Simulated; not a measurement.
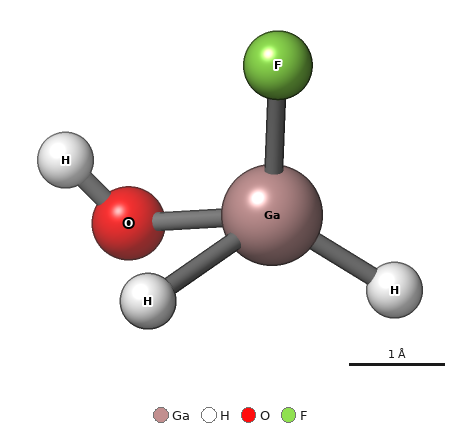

The structure as given in the input (ball-and-stick view, seen at a tilt). Sticks mark near contacts. Bond lengths as drawn: F–Ga 1.77 Å, Ga–H 1.55 to 1.76 Å, Ga–O 1.87 Å and H–O 0.97 Å.

## Nudged elastic band, with input and output: GaH3OF

The run: nudged elastic band of GaH3OF, multiplicity 2. Method and program: UKS B3LYP/def2-SVP.

One setting was made poor on purpose. It belongs to a series of runs on one base structure; here: band between the two ends.

**Input**
```yaml
crystal:
  periodic: [false, false, false]
  atoms:
    - { symbol: Ga, position_ang: [0.177718, 0.127224, 0.504405] }
    - { symbol: H, position_ang: [-0.190921, -1.579394, 0.724245] }
    - { symbol: H, position_ang: [1.543967, 0.465755, -0.146216] }
    - { symbol: O, position_ang: [-1.282134, -0.403711, -0.529763] }
    - { symbol: H, position_ang: [-2.104094, -0.424459, -0.008847] }
    - { symbol: F, position_ang: [-0.394836, 0.967886, 1.949675] }
magnetization:
  spin_polarized: true
  initial_magnetization: 1
basis:
  gaussian: { orbitals: def2-SVP }
hamiltonian:
  xc: b3lyp
neb:
  order_check: false
  images: 9
  f_tol: 0.5
  max_iterations: 60
  final_atoms:
    - { symbol: Ga, position_ang: [0.10203306, -0.37320311, -0.27261246] }
    - { symbol: H, position_ang: [0.23108894, -0.95105164, 2.50035175] }
    - { symbol: H, position_ang: [1.2784293, 0.71413942, -0.38025224] }
    - { symbol: O, position_ang: [-1.51317699, 0.27084106, -0.77853822] }
    - { symbol: H, position_ang: [-2.23863828, -0.36687024, -0.76991781] }
    - { symbol: F, position_ang: [-0.11003603, -0.14055449, 2.19446798] }
  initial_path:
    images:
      - { positions_ang: [[0.177718, 0.127224, 0.504405], [-0.190921, -1.579394, 0.724245], [1.543967, 0.465755, -0.146216], [-1.282134, -0.403711, -0.529763], [-2.104094, -0.424459, -0.008847], [-0.394836, 0.967886, 1.949675]] }
      - { positions_ang: [[0.14632809, 0.09950311, 0.40669509], [-0.17128983, -1.24501625, 0.94526366], [1.52038767, 0.37053804, -0.25378209], [-1.31966227, -0.34591694, -0.61776169], [-2.07642082, -0.53254085, -0.15564992], [-0.34964283, 0.80673388, 2.16873394]] }
      - { positions_ang: [[0.11493818, 0.07178222, 0.30898519], [-0.15165867, -0.91063849, 1.16628233], [1.49680833, 0.27532107, -0.36134818], [-1.35719055, -0.28812288, -0.70576037], [-2.04874765, -0.64062269, -0.30245284], [-0.30444965, 0.64558176, 2.38779287]] }
      - { positions_ang: [[0.08354827, 0.04406133, 0.21127528], [-0.1320275, -0.57626074, 1.38730099], [1.473229, 0.18010411, -0.46891427], [-1.39471882, -0.23032881, -0.79375906], [-2.02107447, -0.74870454, -0.44925576], [-0.25925648, 0.48442965, 2.60685181]] }
      - { positions_ang: [[0.05215836, 0.01634045, 0.11356538], [-0.11239634, -0.24188298, 1.60831966], [1.44964966, 0.08488714, -0.57648036], [-1.43224709, -0.17253475, -0.88175774], [-1.9934013, -0.85678638, -0.59605868], [-0.2140633, 0.32327753, 2.82591075]] }
      - { positions_ang: [[0.02076845, -0.01138044, 0.01585547], [-0.09276517, 0.09249477, 1.82933832], [1.42607033, -0.01032982, -0.68404645], [-1.46977536, -0.11474069, -0.96975643], [-1.96572812, -0.96486823, -0.7428616], [-0.16887013, 0.16212541, 3.04496968]] }
      - { positions_ang: [[0.03702137, -0.08374498, -0.04183812], [-0.02799435, -0.11621451, 1.96354101], [1.39654212, 0.13456403, -0.62328761], [-1.47845569, -0.03762434, -0.93151278], [-2.02031015, -0.84526863, -0.74827285], [-0.15710331, 0.10158943, 2.87486934]] }
      - { positions_ang: [[0.0532743, -0.15610951, -0.0995317], [0.03677647, -0.32492379, 2.09774369], [1.36701392, 0.27945788, -0.56252876], [-1.48713602, 0.03949201, -0.89326914], [-2.07489218, -0.72566903, -0.75368409], [-0.14533649, 0.04105345, 2.704769]] }
      - { positions_ang: [[0.06952722, -0.22847405, -0.15722529], [0.1015473, -0.53363308, 2.23194638], [1.33748571, 0.42435172, -0.50176992], [-1.49581634, 0.11660836, -0.8550255], [-2.12947421, -0.60606943, -0.75909533], [-0.13356967, -0.01948253, 2.53466866]] }
      - { positions_ang: [[0.08578014, -0.30083858, -0.21491887], [0.16631812, -0.74234236, 2.36614907], [1.3079575, 0.56924557, -0.44101108], [-1.50449667, 0.19372471, -0.81678186], [-2.18405625, -0.48646984, -0.76450657], [-0.12180285, -0.08001851, 2.36456832]] }
      - { positions_ang: [[0.10203306, -0.37320311, -0.27261246], [0.23108894, -0.95105164, 2.50035175], [1.2784293, 0.71413942, -0.38025224], [-1.51317699, 0.27084106, -0.77853822], [-2.23863828, -0.36687024, -0.76991781], [-0.11003603, -0.14055449, 2.19446798]] }
```

Launch command:
```bash
dft run input.yaml --threads 2 --pin off --max-ram 3072MiB --backend cpu --events-out ev --progress --plain --runs-dir out
```

**Output**
```
Engine: dft, aarch64-unknown-linux-gnu
Functional definition: B3LYP
  parameter a0 = 0.2
  parameter ax = 0.72
  parameter ac = 0.81
  exchange = (1 - a0 - ax)*slater_x + ax*b88_x + a0*exact_x
  correlation = (1 - ac)*vwn_rpa_c + ac*lyp_c
782 factors; integrals over basis functions are off by at most 3.1e-4 eV
mean field evaluation 1: about -57173.6605 eV, gradient 4.6e1 eV
mean field evaluation 2: about -57145.1907 eV, gradient 9.5e1 eV
mean field evaluation 4: about -57180.5493 eV, gradient 1.1e1 eV
mean field evaluation 8: about -57180.9635 eV, gradient 3.8e-1 eV
mean field evaluation 16: about -57180.9642 eV, gradient 5.4e-5 eV
mean field -57180.96417637 eV, -2101.3616748319 hartree, gradient 5.4e-5 eV, S^2 0.756851; 0 other end points of the search recorded, 0 dependent functions left out
the calculation of the forces begins
reference -57180.96439886 eV, -2101.3616830084 hartree; 26, 25 occupied and 49, 50 virtual orbitals, 782 factors
784 factors; integrals over basis functions are off by at most 1.0e-3 eV
mean field evaluation 32: about -57181.1373 eV, gradient 4.3e-5 eV
mean field -57181.13734703 eV, -2101.3680387363 hartree, gradient 4.3e-5 eV, S^2 0.753155; 0 other end points of the search recorded, 0 dependent functions left out
[... from here on the field's lines of each further geometry are left out, up to the last ...]
NEB iter   1: max|band force component| = 4.401e1 eV/Å  barrier→ = 5.5646 eV  barrier← = 5.7378 eV  Δτ_max = 0.1987 Å  (350 SCF iters)
NEB iter   2: max|band force component| = 3.112e0 eV/Å  barrier→ = 1.2653 eV  barrier← = 1.4385 eV  Δτ_max = 0.2000 Å  (316 SCF iters)
NEB iter   3: max|band force component| = 2.192e0 eV/Å  barrier→ = 0.7370 eV  barrier← = 0.9101 eV  Δτ_max = 0.2000 Å  (302 SCF iters)
NEB iter   4: max|band force component| = 3.867e0 eV/Å  barrier→ = 0.6618 eV  barrier← = 0.8350 eV  Δτ_max = 0.1013 Å  (291 SCF iters)
NEB iter   5: max|band force component| = 1.284e0 eV/Å  barrier→ = 0.5692 eV  barrier← = 0.7424 eV  Δτ_max = 0.2000 Å  (293 SCF iters)
NEB iter   6: max|band force component| = 1.495e0 eV/Å  barrier→ = 0.4905 eV  barrier← = 0.6637 eV  Δτ_max = 0.1005 Å  (297 SCF iters)
NEB iter   7: max|band force component| = 1.100e0 eV/Å  barrier→ = 0.4187 eV  barrier← = 0.5919 eV  Δτ_max = 0.1008 Å  (285 SCF iters)
NEB iter   8: max|band force component| = 8.988e-1 eV/Å  barrier→ = 0.5607 eV  barrier← = 0.7338 eV  Δτ_max = 0.1002 Å  (287 SCF iters)
NEB iter   9: max|band force component| = 1.174e0 eV/Å  barrier→ = 0.5756 eV  barrier← = 0.7488 eV  Δτ_max = 0.0498 Å  (283 SCF iters)
NEB iter  10: max|band force component| = 8.410e-1 eV/Å  barrier→ = 0.4862 eV  barrier← = 0.6593 eV  Δτ_max = 0.1004 Å  (268 SCF iters)
NEB iter  11: max|band force component| = 6.506e-1 eV/Å  barrier→ = 0.5568 eV  barrier← = 0.7299 eV  Δτ_max = 0.1006 Å  (290 SCF iters)
NEB iter  12: max|band force component| = 5.760e-1 eV/Å  barrier→ = 0.5111 eV  barrier← = 0.6843 eV  Δτ_max = 0.1003 Å  (285 SCF iters)
NEB iter  13: max|band force component| = 7.316e-1 eV/Å  barrier→ = 0.4740 eV  barrier← = 0.6472 eV  CI = image 6  Δτ_max = 0.1014 Å  (293 SCF iters)
NEB iter  14: max|band force component| = 1.299e0 eV/Å  barrier→ = 0.6232 eV  barrier← = 0.7964 eV  CI = image 6  Δτ_max = 0.0501 Å  (285 SCF iters)
the calculation of the forces begins
reference -57181.12558985 eV, -2101.3676066681 hartree; 26, 25 occupied and 49, 50 virtual orbitals, 784 factors
784 factors; integrals over basis functions are off by at most 1.3e-3 eV
mean field evaluation 1152: about -57173.6301 eV, gradient 4.5e1 eV
mean field -57180.41939210 eV, -2101.3416543794 hartree, gradient 7.8e-5 eV, S^2 0.752171; 1 other end points of the search recorded, 0 dependent functions left out
the calculation of the forces begins
reference -57180.41961406 eV, -2101.3416625364 hartree; 26, 25 occupied and 49, 50 virtual orbitals, 784 factors
NEB iter  15: max|band force component| = 3.748e-1 eV/Å  barrier→ = 0.5448 eV  barrier← = 0.7180 eV  CI = image 6  Δτ_max = 0.0000 Å  (552 SCF iters)
```

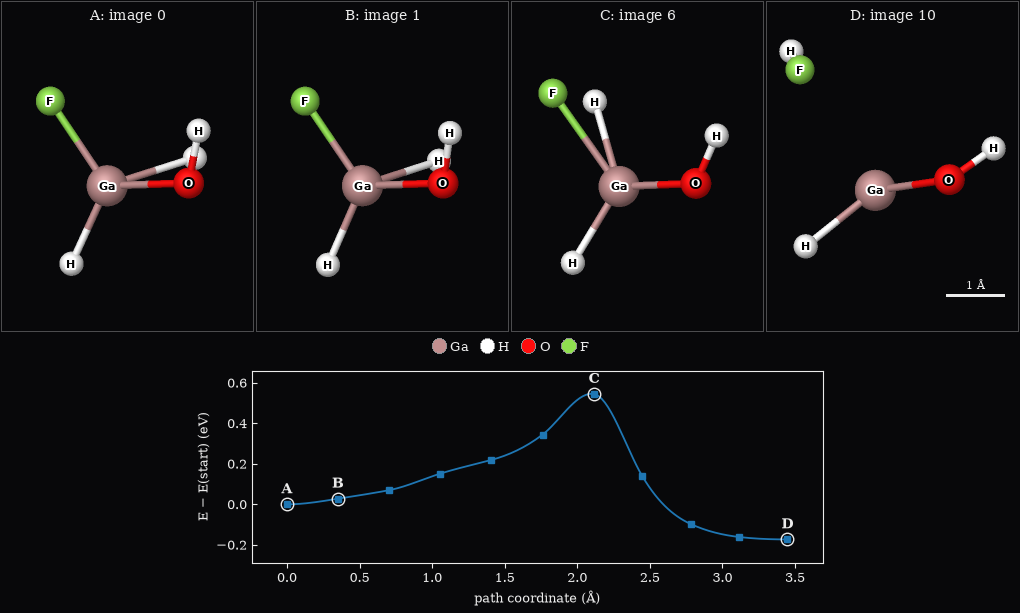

Images of the last band (counted from 0; ball-and-stick, seen at a tilt) above the energy along the path; the line is a cubic interpolation that uses the forces. The highest image is number 6, 0.545 eV above the start and 0.718 eV above the end (the climbing image); the end lies 0.173 eV below the start. The path is 3.45 Å long. The band converged in 15 iterations.

```
Total energy: -57180.41961406 eV, -2101.3416625364 hartree
Atom 0 at     0.120434    -0.195524     0.199695 Å, force     0.181852     0.094165    -0.410402 eV/Å
Atom 1 at     0.059590    -0.721889     1.871387 Å, force    -0.007948    -0.187368     0.328376 eV/Å
Atom 2 at     1.432778     0.394162    -0.394615 Å, force     0.044653    -0.039229    -0.049271 eV/Å
Atom 3 at    -1.344708    -0.325126    -0.789361 Å, force    -0.107513     0.026323    -0.380126 eV/Å
Atom 4 at    -2.216710    -0.466210    -0.407727 Å, force    -0.014957    -0.056499     0.185459 eV/Å
Atom 5 at    -0.301685     0.467889     2.014120 Å, force    -0.096087     0.162609     0.325965 eV/Å
Dipole moment:    -0.043327    -0.197471     0.094089 e Å
this run last wrote the band of iteration 15 to [file]
```

**The last band as extended XYZ (Å, eV, eV/Å)**
```
6
Properties=species:S:1:pos:R:3:forces:R:3 image=0 energy=-57180.96418
Ga    0.1777    0.1272    0.5044   -0.0004   0.0021   0.0005
H    -0.1909   -1.5794    0.7242    0.0006  -0.0030  -0.0016
H     1.5440    0.4658   -0.1462   -0.0021  -0.0011   0.0004
O    -1.2821   -0.4037   -0.5298   -0.0063  -0.0042  -0.0023
H    -2.1041   -0.4245   -0.0088    0.0080   0.0028  -0.0010
F    -0.3948    0.9679    1.9497    0.0003   0.0034   0.0040
6
Properties=species:S:1:pos:R:3:forces:R:3 image=1 energy=-57180.93621
Ga    0.1214    0.1034    0.4951    0.0186   0.0089   0.0043
H     0.0455   -1.6033    0.9122   -0.0718  -0.0115  -0.0541
H     1.5022    0.4019   -0.1567    0.0187   0.0211   0.0110
O    -1.2994   -0.4128   -0.5566    0.0154  -0.0180   0.0157
H    -2.1631   -0.3078   -0.1230    0.0220  -0.0310   0.0350
F    -0.4568    0.9718    1.9225   -0.0029   0.0305  -0.0118
6
Properties=species:S:1:pos:R:3:forces:R:3 image=2 energy=-57180.89434
Ga    0.0501    0.0880    0.4695    0.0228  -0.0012   0.0476
H     0.2585   -1.5051    1.2079    0.0024  -0.0623  -0.1010
H     1.4663    0.3254   -0.1582    0.0026   0.0004   0.0324
O    -1.3005   -0.4563   -0.6129    0.0012  -0.0548  -0.0023
H    -2.1980   -0.3016   -0.2811    0.0058   0.0189   0.0411
F    -0.5266    1.0030    1.8683   -0.0348   0.0991  -0.0178
6
Properties=species:S:1:pos:R:3:forces:R:3 image=3 energy=-57180.81284
Ga    0.0321    0.1089    0.3568    0.0041  -0.0605  -0.0799
H     0.2518   -1.3068    1.5273    0.0455  -0.1419  -0.0852
H     1.4701    0.3063   -0.2120   -0.0069   0.0061   0.0365
O    -1.2975   -0.4905   -0.7013    0.1942   0.0169   0.1090
H    -2.1723   -0.3879   -0.3057   -0.1620   0.0099   0.0177
F    -0.5345    0.9233    1.8283   -0.0750   0.1694   0.0019
6
Properties=species:S:1:pos:R:3:forces:R:3 image=4 energy=-57180.74542
Ga    0.0417    0.0718    0.2682    0.0788   0.0820   0.0345
H     0.1798   -1.1041    1.7661    0.0513  -0.1447  -0.0272
H     1.4692    0.3113   -0.2882    0.0099  -0.0257   0.0116
O    -1.3087   -0.4888   -0.7546    0.1274  -0.0188  -0.0378
H    -2.1713   -0.4470   -0.3279   -0.1955  -0.0025   0.0639
F    -0.4610    0.8100    1.8299   -0.0720   0.1098  -0.0450
6
Properties=species:S:1:pos:R:3:forces:R:3 image=5 energy=-57180.62013
Ga    0.0826   -0.0450    0.2587   -0.1829   0.3664   0.2374
H     0.1064   -0.8808    1.8753    0.0840  -0.3073  -0.0165
H     1.4519    0.3085   -0.3749    0.0485  -0.0751   0.0567
O    -1.3144   -0.4221   -0.7766   -0.0139  -0.1099  -0.1036
H    -2.1991   -0.5116   -0.4012    0.0657   0.0357   0.1253
F    -0.3776    0.7043    1.9123   -0.0013   0.0902  -0.2993
6
Properties=species:S:1:pos:R:3:forces:R:3 image=6 energy=-57180.41939
Ga    0.1204   -0.1955    0.1997    0.1819   0.0942  -0.4104
H     0.0596   -0.7219    1.8714   -0.0079  -0.1874   0.3284
H     1.4328    0.3942   -0.3946    0.0447  -0.0392  -0.0493
O    -1.3447   -0.3251   -0.7894   -0.1075   0.0263  -0.3801
H    -2.2167   -0.4662   -0.4077   -0.0150  -0.0565   0.1855
F    -0.3017    0.4679    2.0141   -0.0961   0.1626   0.3260
6
Properties=species:S:1:pos:R:3:forces:R:3 image=7 energy=-57180.82611
Ga    0.1575   -0.2929    0.0451    0.1736  -0.4898  -0.5436
H     0.0241   -0.6730    1.9828   -0.2313   0.5467   0.5663
H     1.4282    0.5072   -0.4163    0.0448   0.2047  -0.1528
O    -1.3917   -0.1947   -0.8430   -0.1801   0.2752  -0.2127
H    -2.2056   -0.4635   -0.3984    0.0852  -0.0853   0.0197
F    -0.2628    0.2702    2.1233    0.1079  -0.4515   0.3230
6
Properties=species:S:1:pos:R:3:forces:R:3 image=8 energy=-57181.06138
Ga    0.1786   -0.3651   -0.1059    0.0235  -0.1150  -0.1422
H     0.0222   -0.7614    2.1641   -0.0228   0.0240   0.2230
H     1.3866    0.6195   -0.4479   -0.0301   0.0492  -0.0704
O    -1.4263   -0.0081   -0.8470   -0.0351   0.1174  -0.0054
H    -2.1812   -0.4778   -0.4680    0.0394  -0.0395  -0.0702
F    -0.2303    0.1462    2.1982    0.0250  -0.0361   0.0653
6
Properties=species:S:1:pos:R:3:forces:R:3 image=9 energy=-57181.12537
Ga    0.1622   -0.3782   -0.2100   -0.0069  -0.0078  -0.0260
H     0.0439   -0.8739    2.3718    0.0069  -0.0059   0.0719
H     1.3374    0.6817   -0.4654   -0.0127   0.0061  -0.0100
O    -1.4652    0.1543   -0.7951   -0.0058   0.0110   0.0134
H    -2.1904   -0.4545   -0.6030    0.0003   0.0018  -0.0466
F    -0.1382    0.0239    2.1953    0.0184  -0.0053  -0.0026
6
Properties=species:S:1:pos:R:3:forces:R:3 image=10 energy=-57181.13735
Ga    0.1020   -0.3732   -0.2726   -0.0065  -0.0079   0.0028
H     0.2311   -0.9511    2.5004    0.0008  -0.0016  -0.0003
H     1.2784    0.7141   -0.3803    0.0055   0.0065  -0.0011
O    -1.5132    0.2708   -0.7785   -0.0002   0.0009   0.0011
H    -2.2386   -0.3669   -0.7699    0.0018   0.0002   0.0001
F    -0.1100   -0.1406    2.1945   -0.0014   0.0020  -0.0025
```

**Results in brief**

```tsv
quantity	value
outcome	converged
highest image above the start	0.545 eV
highest image above the end	0.718 eV
hardware	2 threads of Arm Neoverse V1, 24 GiB of memory available, shared host
wall time	4.9 min (CPU time 9.4 min)
peak memory	0.23 GiB
```

**Notes**

A deliberately poor setting: loose force. Whether the highest image is a saddle point, and of what order, was not checked.
